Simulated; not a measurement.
# What TiO2 monolayer (2H) distorts into

Wanted: the energy along a soft mode of TiO2 monolayer (2H) and the structure at the end.

Calculated with an electronic-structure code; DFT PBE, scalar-relativistic, plane waves, PAW.

## (1) The structure

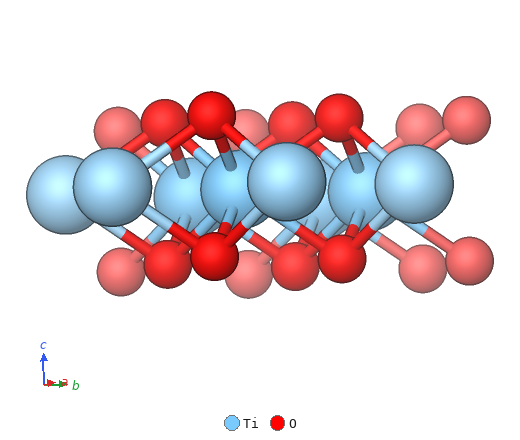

The starting structure, seen slightly off an axis (titanium blue, oxygen red). 2×2×1 cells are drawn. Some periodic images of atoms are drawn too.

The cell holds 3 atoms: 1 Ti and 2 O. Cell: a = 2.882 Å, b = 2.882 Å, c = 28.700 Å, α = 90.0°, β = 90.0°, γ = 120.0°. Vacuum lies along c.

## (2) Response at finite wavevector

The cell comes from relaxations at this level that are not shown. Stability and thermal properties need the whole zone. Linear response on a 6×6×1 q mesh gives force constants as far as a supercell of that size would, and the tensors from the zone-centre run are typed in so that the long-range dipole term is interpolated apart.

input.yaml reads:

```yaml
crystal:
  lattice:
    - [2.8820051933, 0.0, 0.0]
    - [-1.4410025967, 2.4958897113, 0.0]
    - [0.0, 0.0, 28.7]
  atoms:
    - { symbol: Ti, position: [0.3333333333, 0.6666666667, 0.3484320557] }
    - { symbol: O, position: [0.6666666667, 0.3333333333, 0.3876845417] }
    - { symbol: O, position: [0.6666666667, 0.3333333333, 0.3091795698] }
  periodic: [true, true, false]
kpoints:
  mp_grid: { grid: [12, 12, 1] }
hamiltonian:
  xc: pbe
scf:
  occupations: { method: fixed }
output:
  eigenvalues: true
phonons:
  method: dfpt
  qmesh: [6, 6, 1]
  temperatures: { t_max: 1000, t_step: 50 }
  qpath:
    path:
      - [0.0, 0.0, 0.0]
      - [0.5, 0.0, 0.0]
      - [0.33333333, 0.33333333, 0.0]
      - [0.0, 0.0, 0.0]
    npoints: 10
  isolated: true
  non_analytic_term:
    high_frequency_dielectric_tensor: [[1.9722, 0.0, 0.0], [0.0, 1.9722, 0.0], [0.0, 0.0, 1.1176]]
    born_effective_charges:
      - { species: Ti, tensor: [[4.9124, 0.0, 0.0], [0.0, 4.9124, 0.0], [0.0, 0.0, 0.6271]] }
      - { species: O, tensor: [[-2.4562, 0.0, 0.0], [0.0, -2.4562, 0.0], [0.0, 0.0, -0.3136]] }
      - { species: O, tensor: [[-2.4562, 0.0, 0.0], [0.0, -2.4562, 0.0], [0.0, 0.0, -0.3136]] }
    source: "zone-centre run at this cell"
```

On the command line:

```console
$ dft run input.yaml --threads 8 --pin off --max-ram 14336MiB --backend cpu --events-out ev --progress --plain --runs-dir out
```

Numbers of over 12 decimals in the logs are rounded to 6 here.

Output:

```text
Warning: phonons: the dynamical matrix that this run interpolates holds no multipole term above the dipole-dipole one, and a site of this crystal is no centre of inversion, so its interpolated transverse optical and acoustic branches and sound speeds can stay off near Gamma, and the density of states and the thermodynamics with them. What a run solves at a wave vector of phonons.qpoints, Gamma apart, where the deck admits one, is free of this, and under fd what a larger phonons.supercell samples
Warning: crystal.symmetry: narrowed to the stabiliser of the run's FFT grids — unitary ops 12 → 6. A phonons.method: dfpt run fills in the rows of the dynamical matrix that it does not solve by its symmetry operations, which is exact only for operations that map its FFT grids onto themselves: filled in by any other, the frequencies could depend on the order in which like atoms are typed, or, by more than the grids' own error, on where the crystal sits among the grids' points. Excluded: 6 operations. The run can therefore solve more perturbations, solve them on more k-points, or both, and cost more. [rest of the remark cut]
Engine: dft, aarch64-unknown-linux-gnu
Pseudopotentials: kind: paw
Pseudopotential: Ti, paw, valence charge 12, recommended cutoff 420 eV (normal), Ti.paw
Pseudopotential: O, paw, valence charge 6, recommended cutoff 420 eV (normal), O.paw
Functional definition: PBE
  parameter kappa = 0.804
  parameter beta = 0.066725
  exchange = pbe_x(kappa = kappa, mu = beta*pi^2/3)
  correlation = pbe_c(beta = beta)
Crystal: 3 atoms, lattice volume = 206.444 Å³
Basis set: ecut = 420 eV, 4055 PW (Γ), exchange–correlation on 40×40×384 points (8 copies of the dense FFT grid, shifted against one another)
Bands: 16, of which v1, the nominal top of the filled ones, is band 12 counted from 1 (11 counted from 0)
Symmetry: 12 space group operations
k-points: 19 of 144 (irreducible under 6 space group operations, time reversal used)
Non-local potential: Ti, projectors of the file, l = 0: 3, l = 1: 2, l = 2: 3, l = 3: 1
Non-local potential: O, projectors of the file, l = 0: 2, l = 1: 2, l = 2: 1
PAW form: soft (Blöchl's): semilocal exchange-correlation on the pseudo side does not see the compensation charge
PAW one-centre angular grid: Ti, 590 points (default); XC on 64 Gauss nodes
PAW one-centre angular grid: O, 110 points (default); XC on 64 Gauss nodes
Initial density: superposition of atomic densities (neutral atoms: chi_scale 0, normalization atom), corrected by the library's trained network
Initial wavefunctions: pseudopotential atomic-orbital guess
Functional: x = pbe(κ = 0.804, μ = 0.219515), c = pbe(β = 0.066725)
SCF iter   1: F=—  HF=-3636.968076 eV  |F-HF|=—  |Δ(HF+E_count)|=         —  Δρ=6.03e-3  dr2=4.46e-2  ethr=1.77e-3  ⟨swp⟩=6.9  Hψ=1910  notcnv=0  defer=24
preconditioner: auto → none  [insulator: Δε(μ)=1.337 eV  Ē_g=9.703 eV  n_scr=16 (ndim 8)  ℏωp=10.3 eV  f_vac=0.819  ε∞_Penn≈2.1]
SCF iter   2: F=—  HF=-3636.966511 eV  |F-HF|=—  |Δ(HF+E_count)|=   1.56e-3  Δρ=5.74e-3  dr2=6.95e-2  ethr=1.86e-4  ⟨swp⟩=3.7  Hψ=858  notcnv=0  defer=36
SCF iter   3: F=—  HF=-3636.961776 eV  |F-HF|=—  |Δ(HF+E_count)|=   4.73e-3  Δρ=3.91e-3  dr2=3.62e-2  ethr=1.86e-4  ⟨swp⟩=3.1  Hψ=549  notcnv=0  defer=36
SCF iter   4: F=—  HF=-3636.957159 eV  |F-HF|=—  |Δ(HF+E_count)|=   4.62e-3  Δρ=1.93e-3  dr2=9.02e-3  ethr=1.51e-4  ⟨swp⟩=2.4  Hψ=418  notcnv=0  defer=33
SCF iter   5: F=—  HF=-3636.956559 eV  |F-HF|=—  |Δ(HF+E_count)|=   6.00e-4  Δρ=2.91e-4  dr2=6.55e-5  ethr=3.76e-5  ⟨swp⟩=2.8  Hψ=510  notcnv=0  defer=37
SCF iter   6: F=—  HF=-3636.956627 eV  |F-HF|=—  |Δ(HF+E_count)|=   6.75e-5  Δρ=9.48e-5  dr2=7.13e-6  ethr=2.73e-7  ⟨swp⟩=3.3  Hψ=697  notcnv=0  defer=38
SCF iter   7: F=—  HF=-3636.956640 eV  |F-HF|=—  |Δ(HF+E_count)|=   1.36e-5  Δρ=7.72e-5  dr2=1.18e-5  ethr=2.97e-8  ⟨swp⟩=3.5  Hψ=671  notcnv=0  defer=36
SCF iter   8: F=—  HF=-3636.956637 eV  |F-HF|=—  |Δ(HF+E_count)|=   3.13e-6  Δρ=3.87e-5  dr2=2.88e-6  ethr=2.97e-8  ⟨swp⟩=2.2  Hψ=352  notcnv=0  defer=33
SCF iter   9: F=—  HF=-3636.956641 eV  |F-HF|=—  |Δ(HF+E_count)|=   3.84e-6  Δρ=3.51e-6  dr2=2.82e-8  ethr=1.20e-8  ⟨swp⟩=2.7  Hψ=505  notcnv=0  defer=32
SCF iter  10: F=—  HF=-3636.956710 eV  |F-HF|=—  |Δ(HF+E_count)|=   6.87e-5  Δρ=2.24e-6  dr2=5.26e-9  ethr=1.17e-10  ⟨swp⟩=3.7  Hψ=697  notcnv=0  defer=29
SCF iter  11: F=—  HF=-3636.956710 eV  |F-HF|=—  |Δ(HF+E_count)|=  1.16e-10  Δρ=1.42e-6  dr2=3.29e-9  ethr=2.19e-11  ⟨swp⟩=2.6  Hψ=537  notcnv=0  defer=29
SCF iter  12: F=—  HF=-3636.956710 eV  |F-HF|=—  |Δ(HF+E_count)|=  5.32e-10  Δρ=2.60e-7  dr2=1.17e-10  ethr=1.37e-11  ⟨swp⟩=3.4  Hψ=556  notcnv=0  defer=29
SCF iter  13: F=-3636.956710 eV  HF=-3636.956710 eV  |F-HF|=2.50e-11  |Δ(HF+E_count)|=  6.37e-12  Δρ=4.79e-8  dr2=6.17e-12  ethr=1.00e-12  ⟨swp⟩=14.3  Hψ=2985  notcnv=0
SCF 1 converged in 13 iterations: F = -3636.956710 eV  dr2 = 6.17e-12
  greatest PAW one-centre occupation: 0.999 electrons in one spin orbital (limit 2), on the Ti atom at site 0 (counted from 0), in its partial waves of l = 0
NSCF: frozen V_eff on 19 k-points
NSCF: frozen V_eff on 43 k-points
DFPT response loops at q = (0, 0, 0) (fractional): preconditioner auto → none (the input reference at scf.mixing.eps_inf says where Resta's filter doesn't serve); β = 0.50; Broyden in place of MSR1
NSCF: frozen V_eff on 156 k-points
DFPT response loops at q = (0, 0.166667, 0) (fractional): mixed as the last ones told, above
NSCF: frozen V_eff on 156 k-points
DFPT response loops at q = (0, 0.333333, 0) (fractional): mixed as the last ones told, above
NSCF: frozen V_eff on 86 k-points
DFPT response loops at q = (0, -0.5, 0) (fractional): mixed as the last ones told, above
NSCF: frozen V_eff on 288 k-points
DFPT response loops at q = (0.166667, 0.166667, 0) (fractional): mixed as the last ones told, above
NSCF: frozen V_eff on 288 k-points
DFPT response loops at q = (0.166667, 0.333333, 0) (fractional): mixed as the last ones told, above
NSCF: frozen V_eff on 156 k-points
DFPT response loops at q = (0.333333, 0.333333, 0) (fractional): mixed as the last ones told, above
SCF converged after 13 iterations
Free energy (F): -3636.956710 eV
Harris-Foulkes:  -3636.956710 eV  (|F-HF|=2.50e-11)
Internal energy: -3636.956710 eV  (E = F + TS)
E sigma→0 (E₀):  -3636.956710 eV
Fermi energy:    -8.542223 eV
--- Per-component energies (eV) ---
  E_band       = -612.657302
  E_kinetic    = 621.700551
  E_local      = -45814.778473  (includes V_loc(G=0)·N_el)
  E_nonlocal   = 99.745922
  E_hartree    = 22515.054983
  E_xc         = -245.739178
  E_vxc        = -311.135434  (∫ρ·V_xc dr)
  E_paw        = -1361.026067  (= ΣΔE_a)
  E_vpaw       = -238.305101  (= ΣTr[D̂ρ^β])
  E_aug_tail   = 0.004991  (compensation charges beyond the density's cutoff)
  E_ewald      = 20548.080560
  E_smearing   = -0.000000  (= −TS)
  E_closure    = 0.000000  (closes the sum)
  Σ components = -3636.956710   (vs F -3636.956710, Δ=0.00e0)
--- Band table (eV; the first three rows and the last of 19) ---
  k-point 0: bands = [... 8 lower, -11.4358, -10.1053, -10.1053, -8.7734, -5.3960, -4.3285, -4.3285, -4.2901]
  k-point 1: bands = [... 8 lower, -11.3505, -10.2772, -10.2103, -8.6855, -5.6234, -4.3864, -4.3227, -4.2089]
  k-point 2: bands = [... 8 lower, -11.1147, -10.6560, -10.4762, -8.5793, -6.1480, -4.4184, -4.4054, -4.0800]
  k-point 18: bands = [... 8 lower, -11.6520, -11.5360, -10.2479, -8.9477, -7.1766, -5.5715, -3.6424, -3.5689]
--- Phonons (Γ-DFPT): 6 representative perturbations + reference (Σ response iterations 33) ---
  ASR residual: 8.969e-5 → 0.000e0 eV/Å²; symmetrization residual: 6.086e-6 eV/Å²
  The last average, over the group as it would stand without the narrowing to the FFT grids, took up to 1.763e-6 eV/Å² of the zone centre's force constants
  ASR residual per site (eV/Å²): 4.97e-5 8.97e-5 4.78e-5
  Γ frequencies (cm⁻¹): -300.59 -300.59 0.00 0.00 0.00 404.46 404.46 602.86 717.76
--- Phonons (arbitrary-q DFPT): 7 irreducible q on the 6×6×1 mesh ---
  q = [0.0000, 0.0000, 0.0000] (star 1, of the zone-centre solve; hermiticity 4.75e-7, symmetrization 5.35e-11, taken by the last average 6.88e-8): -300.59 -300.59 0.00 0.00 0.00 404.46 404.46 602.86 717.76
  q = [0.0000, 0.1667, 0.0000] (star 6, 9 solved perturbations on 78 of 144 k-point pairs; hermiticity 3.85e-7, symmetrization 7.24e-11, taken by the last average 6.09e-8): -246.75 -244.98 65.10 111.47 214.13 389.09 540.90 627.19 714.30
  q = [0.0000, 0.3333, 0.0000] (star 6, 9 solved perturbations on 78 of 144 k-point pairs; hermiticity 1.92e-7, symmetrization 5.24e-9, taken by the last average 7.14e-8): -233.95 26.56 204.87 242.24 356.95 397.78 459.32 604.09 711.79
  q = [0.0000, -0.5000, 0.0000] (star 3, 9 solved perturbations on 43 of 144 k-point pairs; hermiticity 2.73e-5, symmetrization 1.38e-5, taken by the last average 1.36e-7): -259.70 178.92 249.71 315.26 335.25 423.54 514.47 544.43 709.96
  q = [0.1667, 0.1667, 0.0000] (star 6, 6 solved perturbations in 666 linear systems a pass and spin channel, the states on 144 of 144 k-point pairs; hermiticity 1.47e-7, symmetrization 7.34e-11, taken by the last average 6.36e-8): -233.25 -108.81 200.10 221.51 321.47 377.76 478.29 614.91 711.32
  q = [0.1667, 0.3333, 0.0000] (star 12, 9 solved perturbations on 144 of 144 k-point pairs: no pair is spared here; hermiticity 1.49e-7, symmetrization 0.00e0, taken by the last average 7.50e-8): -271.73 185.94 299.91 310.41 354.65 427.42 457.51 562.78 707.08
  q = [0.3333, 0.3333, 0.0000] (star 2, 6 solved perturbations in 327 linear systems a pass and spin channel, the states on 78 of 144 k-point pairs; hermiticity 2.54e-5, symmetrization 5.36e-6, taken by the last average 1.12e-7): -296.29 230.17 334.72 336.82 414.61 443.36 447.02 511.97 702.79
  sum rule: each row above includes the acoustic sum rule's correction from the zone centre's row sums; it moved no ω² by more than (1.23 cm⁻¹)²
  mesh force constants: q→R imaginary residual 4.79e-19; ASR residual 8.969e-5 → 0.000e0 eV/Å²; symmetrization residual 1.066e-14 eV/Å²
  interpolated dispersion: 31 rows × 9 modes
  density of states and harmonic sums: on the 30×30×1 q-mesh, interpolated from the force constants of a 6×6×1 supercell (with the dipole–dipole term of supplied tensors)
  largest difference from the sums on the solved wave vectors: F 1.38e-3 eV, S 5.99e-6 and C_V 4.53e-6 eV/K
  zero-point energy: 0.190241 eV/cell   skipped modes (ω ≤ 0): 131, of them read as no rigid motion or as one in doubt: 128 (1.388e0 modes/cell left out, lowest -300.59 cm⁻¹)   left out of the sums: 1.55e-1 of the cell's modes: C_V's classical limit lies that fraction below 3 k_B per atom; for a crystal, a wire or a layer, F and S can be off by more, and a phonons.interpolated_qmesh denser along its periods is the remedy for the sampling
```

It took 3.5 min on 8 threads of Arm Neoverse V1, shared host; peak memory 1.5 GiB.

This step gave:

- gap on the k-mesh: 1.217 eV
- sum-rule residual before enforcement: 8.97e-5 eV/Å²
- lowest frequency on the path: -300.6 cm⁻¹
- point group: -6m2
- highest frequency on the path or at a solved wavevector: 717.8 cm⁻¹
- area per atom: 2.398 Å²
- highest optical mode at the zone centre (no LO-TO term): 717.8 cm⁻¹
- lowest optical zone-centre mode: -300.6 cm⁻¹
- lowest mode on the q mesh (acoustic modes at Γ apart): -300.6 cm⁻¹

Frequencies (cm⁻¹) solved at each irreducible wavevector; negative means imaginary. Frequencies by wavevector, by row:

```tsv
q in reciprocal lattice units	star	mode 1	mode 2	mode 3	mode 4	mode 5	mode 6	mode 7	mode 8	mode 9
0 0 0	1	-300.6	-300.6	0	0	0	404.5	404.5	602.9	717.8
0 0.1667 0	6	-246.8	-245	65.1	111.5	214.1	389.1	540.9	627.2	714.3
0 0.3333 0	6	-233.9	26.6	204.9	242.2	356.9	397.8	459.3	604.1	711.8
0 -0.5 0	3	-259.7	178.9	249.7	315.3	335.2	423.5	514.5	544.4	710
0.1667 0.1667 0	6	-233.2	-108.8	200.1	221.5	321.5	377.8	478.3	614.9	711.3
0.1667 0.3333 0	12	-271.7	185.9	299.9	310.4	354.6	427.4	457.5	562.8	707.1
0.3333 0.3333 0	2	-296.3	230.2	334.7	336.8	414.6	443.4	447	512	702.8
```

Interpolated from a 6×6×1 q mesh, with the LO-TO term (at Γ the limit along the path; where Γ stands inside the path, tables give the limit on arrival). The phonon branches at the labelled points (cm⁻¹):

```tsv
point	branch 1	branch 2	branch 3	branch 4	branch 5	branch 6	branch 7	branch 8	branch 9
Γ	-301	-301	0	0	0	404	404	603	718
M	-260	179	250	315	335	424	514	544	710
K	-296	230	335	337	415	443	447	512	703
Γ	-301	-301	0	0	0	404	404	603	718
```

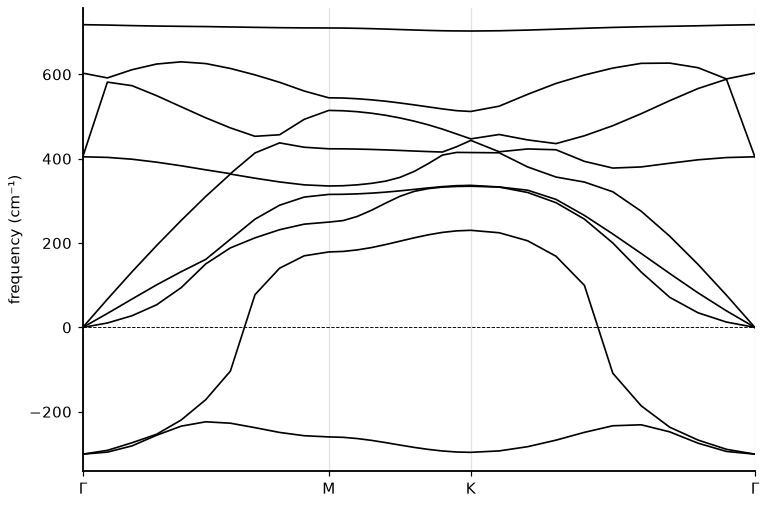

Phonon branches along the path.

Symmetry leaves 7 wavevectors to solve. The lowest mode among them, the acoustic zeros apart, lies at Γ and is imaginary, 300.6i cm⁻¹, so the energy falls along it.

## (3) The mode frozen in, largest atomic shift 0 Å

The mode followed lies at Γ with frequency 300.6i cm⁻¹ and is 2-fold degenerate, the softest among the wavevectors solved. At small amplitude the distorted cell has space group no. 5 by a symmetry search on the positions. The undistorted cell that holds it gives the zero of energy on the same k mesh.

input.yaml, the sections that differ from step 2:

```yaml
scf:
  occupations: { method: gaussian, width: 0.02 }
output:
  forces: true
  stress: true
  eigenvalues: true
# crystal, kpoints, hamiltonian: as in step 2
# phonons: removed
```

Output:

```text
[...]
Crystal: 3 atoms, lattice volume = 206.444 Å³
Basis set: ecut = 420 eV, 4055 PW (Γ), exchange–correlation on 40×40×384 points (8 copies of the dense FFT grid, shifted against one another)
Bands: 16, of which v1, the nominal top of the filled ones, is band 12 counted from 1 (11 counted from 0)
Symmetry: 12 space group operations
[...]
--- Band table (eV; the first three rows and the last of 19) ---
  k-point 0: bands = [... 8 lower, -11.4360, -10.1055, -10.1055, -8.7736, -5.3962, -4.3287, -4.3287, -4.2903]
  k-point 1: bands = [... 8 lower, -11.3507, -10.2774, -10.2105, -8.6856, -5.6237, -4.3866, -4.3229, -4.2092]
  k-point 2: bands = [... 8 lower, -11.1149, -10.6562, -10.4764, -8.5794, -6.1482, -4.4186, -4.4056, -4.0802]
  k-point 18: bands = [... 8 lower, -11.6522, -11.5362, -10.2481, -8.9479, -7.1769, -5.5717, -3.6426, -3.5691]
[key lines of the parts left out:]
SCF converged after 8 iterations
Free energy (F): -3636.956710 eV
Fermi energy:    -7.933789 eV
P = ½ c Tr σ = -0.0016 N/m
```

It took 1.1 s on 8 threads; peak memory 0.51 GiB.

Numbers from this step:

- energy from the undistorted cell: 0 meV/atom

## (4) The mode frozen in, largest atomic shift 0.22 Å

The atoms are moved along the unstable eigenvector, the largest shift by 0.22 Å, with the cell fixed.

input.yaml, the sections that differ from step 3:

```yaml
crystal:
  lattice:
    - [2.8820051933, 0.0, 0.0]
    - [-1.4410025967, 2.4958897113, 0.0]
    - [0.0, 0.0, 28.7]
  atoms:
    - { symbol: Ti, position: [0.3333333333, 0.6666666667, 0.3484320557] }
    - { symbol: O, position: [0.743002407, 0.4096690736, 0.3876845417] }
    - { symbol: O, position: [0.5903309264, 0.256997593, 0.3091795698] }
  periodic: [true, true, false]
# kpoints, hamiltonian, scf, output: as in step 3
```

Output:

```text
[...]
Crystal: 3 atoms, lattice volume = 206.444 Å³
Basis set: ecut = 420 eV, 4055 PW (Γ), exchange–correlation on 40×40×384 points (8 copies of the dense FFT grid, shifted against one another)
Bands: 16, of which v1, the nominal top of the filled ones, is band 12 counted from 1 (11 counted from 0)
Symmetry: 2 space group operations
[...]
k-points: 43 of 144 (time reversal used)
[...]
--- Band table (eV; the first three rows and the last of 43) ---
  k-point 0: bands = [... 8 lower, -11.3382, -9.9868, -9.9835, -8.7296, -5.1485, -4.7276, -4.6485, -3.4283]
  k-point 1: bands = [... 8 lower, -11.2868, -10.1726, -10.0474, -8.6951, -5.3724, -4.7338, -4.4831, -3.4421]
  k-point 2: bands = [... 8 lower, -11.1499, -10.5439, -10.2249, -8.6837, -5.8063, -4.7415, -4.2257, -3.4412]
  k-point 42: bands = [... 8 lower, -11.7226, -10.8808, -9.9526, -8.7299, -6.3844, -4.3513, -4.2800, -3.2912]
[key lines of the parts left out:]
SCF converged after 7 iterations
Free energy (F): -3637.083957 eV
Fermi energy:    -7.620810 eV
P = ½ c Tr σ = 3.0170 N/m
```

Elapsed: 2.1 s, on 8 threads; peak memory 0.56 GiB.

This step gave:

```
gap on the k-mesh                : 1.955 eV
energy from the undistorted cell : -42.42 meV/atom
```

The energy, extrapolated to zero smearing, is -42.42 meV/atom against the undistorted cell.

## (5) Energy along the mode, all amplitudes (two of the runs are shown above)

An imaginary frequency means negative curvature, so the energy should fall and then rise again as anharmonic terms take over.

This step gave:

* depth at the lowest point sampled: 42.42 meV/atom
* largest atomic shift at that point: 0.22 Å

The energy from the parent by largest atomic shift:

```tsv
largest atomic shift (Å)	energy from the parent (meV/atom)
0.000	0
0.040	-2.76
0.080	-10.2
0.140	-25.6
0.220	-42.4
0.320	-38.6
0.450	34.7
```

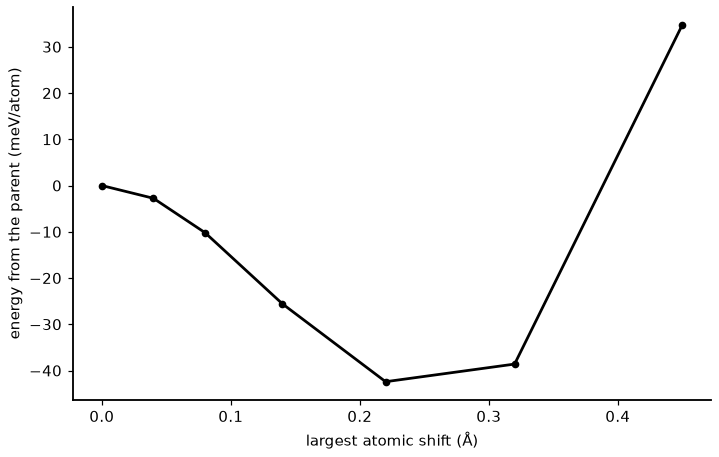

Energy from the parent, plotted against largest atomic shift.

Displacement at unit largest shift by atom:

```tsv
atom	x (Å)	y (Å)	z (Å)	size
Ti1	0.000	0.000	0.000	0.000
O2	0.500	0.866	0.000	1.000
O3	-0.500	-0.866	0.000	1.000
```

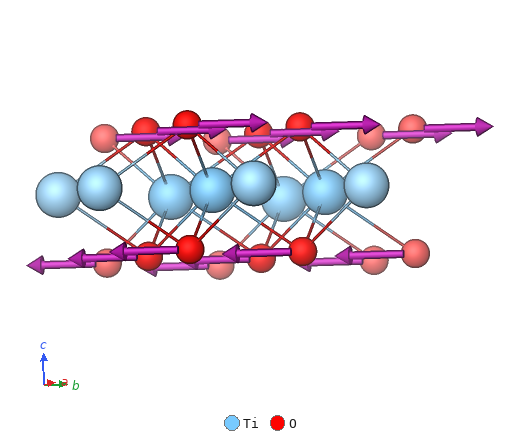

Displacement at unit largest shift as arrows, the longest 1.000 Å. 2×2×1 cells are drawn. Some periodic images of atoms are drawn too.

The lowest of the steps tried is at 0.22 Å, 42.4 meV/atom below the parent; the bottom of the well need not coincide with a step.

(Part 1 of 3 ends here.)

[Logs are printed without paths, hosts, clocks, repeated set-up lines and the standing remarks that a program may print on its own settings, such as how far it seeks lower states.]

[Hosts, paths, dates, database ids (printed as entryN), source tags and the programs' standing remarks are cut or masked in the printed files.]
